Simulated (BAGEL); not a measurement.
# BCNCl2 (BCl2(CN)) at PBE0/cc-pVDZ (density fitting with qzvpp-jkfit)

What is the energy change on altering one bond length of BCNCl2 (BCl2(CN)) at PBE0/cc-pVDZ (density fitting with qzvpp-jkfit)? 

The calculation is run with BAGEL 1.2.2.

3 further runs of the same task are left out: 1 that didn't finish, 2 set aside as unsound or not needed.

### 1 Starting point

BCNCl2: 5 atoms, total charge 0, spin state singlet. SMILES: `N#CB(Cl)Cl`. Geometry: relaxed at GFN2-xTB.

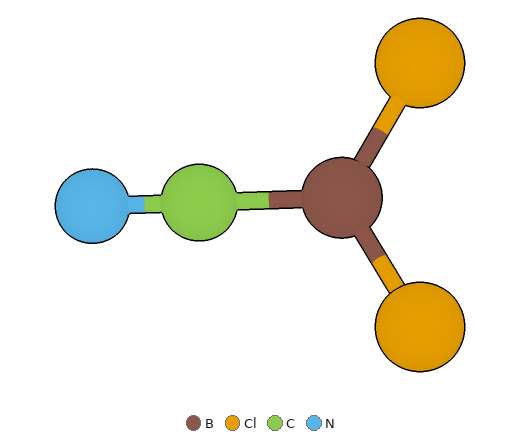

Viewed from a chosen angle; boron brown, chlorine amber, carbon green, nitrogen blue.

### 2 A single-point energy at PBE0/cc-pVDZ (density fitting with qzvpp-jkfit)

The input, input.json:

```json
{ "bagel": [

{
  "title": "molecule",
  "basis": "cc-pvdz.json",
  "df_basis": "qzvpp-jkfit",
  "angstrom": true,
  "geometry": [
    { "atom": "B", "xyz": [    0.253340,    0.438150,    0.006010 ] },
    { "atom": "Cl", "xyz": [    1.963610,    0.419120,    0.054330 ] },
    { "atom": "Cl", "xyz": [   -0.620890,    1.910200,   -0.020890 ] },
    { "atom": "C", "xyz": [   -0.511540,   -0.887200,   -0.013590 ] },
    { "atom": "N", "xyz": [   -1.084520,   -1.880260,   -0.025860 ] }
  ]
},
{
  "title": "ks",
  "xc_func": "pbe0"
},
{
  "title": "print",
  "file": "orbitals.molden",
  "orbitals": true
}

]}
```

The basis set cc-pVDZ is read from a file made from the Basis Set Exchange's data (not shown).

Command:

```bash
$ BAGEL_NUM_THREADS=1 BAGEL input.json > input.out
```

Log:

```text
* using 1 threads per process

  ===============================================================
  ===============================================================

  *** Geometry ***

  { "atom" : "B", "xyz" : [      0.478743,      0.827984,      0.011357 ] },
  { "atom" : "Cl", "xyz" : [      3.710685,      0.792022,      0.102669 ] },
  { "atom" : "Cl", "xyz" : [     -1.173312,      3.609755,     -0.039476 ] },
  { "atom" : "C", "xyz" : [     -0.966671,     -1.676565,     -0.025681 ] },
  { "atom" : "N", "xyz" : [     -2.049446,     -3.553176,     -0.048868 ] },

  Number of auxiliary basis functions:      483

  Since a DF basis is specified, we compute 2- and 3-index integrals:
    o Being stored without compression. Storage requirement is 0.024 GB

  Number of basis functions:       78
  Number of electrons      :       52

    * METHOD: MOLECULE                             0.21

  *** Kohn-Sham DFT ***

    * Removing 8986 points whose weight is below 1.00e-10
    * Grid points: 65544

  === Nuclear Repulsion ===
   212.0119779631

       - DIIS with orbital gradients will be used.

  === KS iteration (pbe0 / cc-pvdz.json) ===
      0      -1008.69458697          0.11340119           0.31
      1       -942.96132359          0.16020071           0.28
      2       -996.28000705          0.10227786           0.34
      3      -1008.87973333          0.15754673           0.27
      4      -1037.39788296          0.02398193           0.28
      5      -1029.94985736          0.07441788           0.29
      6      -1030.07878337          0.07349301           0.30
      7      -1030.36595222          0.07125848           0.28
      8      -1037.60689570          0.01612251           0.28
      9      -1037.71884601          0.00851372           0.28
     10      -1037.71628610          0.00918496           0.29
     11      -1037.74809941          0.00123036           0.28
     12      -1037.74911617          0.00062436           0.29
     13      -1037.74930989          0.00005665           0.28
     14      -1037.74931189          0.00002975           0.28
     15      -1037.74931253          0.00001426           0.28
     16      -1037.74931266          0.00000158           0.28
     17      -1037.74931266          0.00000053           0.28
     18      -1037.74931266          0.00000017           0.29
     19      -1037.74931266          0.00000007           0.28
     20      -1037.74931266          0.00000002           0.28
     21      -1037.74931266          0.00000001           0.31
     22      -1037.74931266          0.00000001           0.28
    * SCF iteration converged.

    * Permanent dipole moment:
           (   -0.452463,    -0.779142,    -0.010397) a.u.

    * METHOD: KS                                   7.07

    * METHOD: PRINT                                0.02

  ===============================================================
```

It took 7.8 s on 1 thread of AMD EPYC 7B13 (Zen 3), shared host; peak memory 0.28 GiB.

### 3 The distorted shape, same level

The input, calc.json:

```json
{ "bagel": [

{
  "title": "molecule",
  "basis": "cc-pvdz.json",
  "df_basis": "qzvpp-jkfit",
  "angstrom": true,
  "geometry": [
    { "atom": "B", "xyz": [   -0.003183,    0.441004,   -0.001238 ] },
    { "atom": "Cl", "xyz": [    1.963610,    0.419120,    0.054330 ] },
    { "atom": "Cl", "xyz": [   -0.877413,    1.913054,   -0.028138 ] },
    { "atom": "C", "xyz": [   -0.768063,   -0.884346,   -0.020838 ] },
    { "atom": "N", "xyz": [   -1.341043,   -1.877406,   -0.033108 ] }
  ]
},
{
  "title": "ks",
  "xc_func": "pbe0"
},
{
  "title": "print",
  "file": "orbitals.molden",
  "orbitals": true
}

]}
```

The basis set cc-pVDZ is read from a file made from the Basis Set Exchange's data (not shown).

Command:

```bash
$ BAGEL_NUM_THREADS=1 BAGEL calc.json > calc.out
```

Log:

```text
* using 1 threads per process

  ===============================================================
  ===============================================================

  *** Geometry ***

  { "atom" : "B", "xyz" : [     -0.006015,      0.833377,     -0.002339 ] },
  { "atom" : "Cl", "xyz" : [      3.710685,      0.792022,      0.102669 ] },
  { "atom" : "Cl", "xyz" : [     -1.658070,      3.615148,     -0.053173 ] },
  { "atom" : "C", "xyz" : [     -1.451429,     -1.671172,     -0.039378 ] },
  { "atom" : "N", "xyz" : [     -2.534204,     -3.547783,     -0.062565 ] },

  Number of auxiliary basis functions:      483

  Since a DF basis is specified, we compute 2- and 3-index integrals:
    o Being stored without compression. Storage requirement is 0.024 GB

  Number of basis functions:       78
  Number of electrons      :       52

    * METHOD: MOLECULE                             0.22

  *** Kohn-Sham DFT ***

    * Removing 8715 points whose weight is below 1.00e-10
    * Grid points: 65815

  === Nuclear Repulsion ===
   202.6763562858

       - DIIS with orbital gradients will be used.

  === KS iteration (pbe0 / cc-pvdz.json) ===
      0      -1011.74216610          0.10455790           0.32
      1       -945.46735333          0.15798282           0.27
      2       -995.42860506          0.10051274           0.34
      3      -1001.70703519          0.18137982           0.28
      4      -1034.10306525          0.06995039           0.28
      5      -1028.47278450          0.08578842           0.28
      6      -1029.50316732          0.07901714           0.28
      7      -1028.54944643          0.08773386           0.28
      8      -1010.49290690          0.16054371           0.27
      9      -1036.35209049          0.04822084           0.27
     10      -1037.27844540          0.02658157           0.29
     11      -1037.54434179          0.01943444           0.27
     12      -1037.63641638          0.01568272           0.27
     13      -1037.72007265          0.00393453           0.27
     14      -1037.73214711          0.00113279           0.27
     15      -1037.73276603          0.00027377           0.28
     16      -1037.73282078          0.00005236           0.28
     17      -1037.73282317          0.00000651           0.28
     18      -1037.73282320          0.00000158           0.27
     19      -1037.73282320          0.00000110           0.27
     20      -1037.73282321          0.00000056           0.27
     21      -1037.73282321          0.00000007           0.27
     22      -1037.73282321          0.00000003           0.28
     23      -1037.73282321          0.00000001           0.28
     24      -1037.73282321          0.00000000           0.27
    * SCF iteration converged.

    * Permanent dipole moment:
           (    0.052411,    -0.801097,     0.003832) a.u.

    * METHOD: KS                                   7.43

    * METHOD: PRINT                                0.02

  ===============================================================
```

Wall time 8.1 s (1 thread of AMD EPYC 7B13 (Zen 3), shared host); peak memory 0.28 GiB.

### 4 What came out

At PBE0/cc-pVDZ (density fitting with qzvpp-jkfit):

| quantity | value |
| --- | --- |
| first shape: total energy | -1037.74931 Eh |
| first shape: dipole moment | 2.29 D |
| first shape: HOMO energy | -9.67 eV |
| first shape: LUMO energy | -2.83 eV |
| first shape: HOMO–LUMO gap | 6.83 eV |
| distorted shape: total energy | -1037.73282 Eh |
| distorted shape: dipole moment | 2.04 D |
| distorted shape: HOMO energy | -9.49 eV |
| distorted shape: LUMO energy | -3.30 eV |
| distorted shape: HOMO–LUMO gap | 6.19 eV |
| energy change with the B1–Cl2 bond stretched from 1.711 to 1.968 Å | 0.449 eV |

What this shows: With the B1–Cl2 bond stretched from 1.711 to 1.968 Å the energy rises by 0.45 eV (10.3 kcal/mol). The first shape isn't relaxed at this level, so the change isn't measured from a minimum.
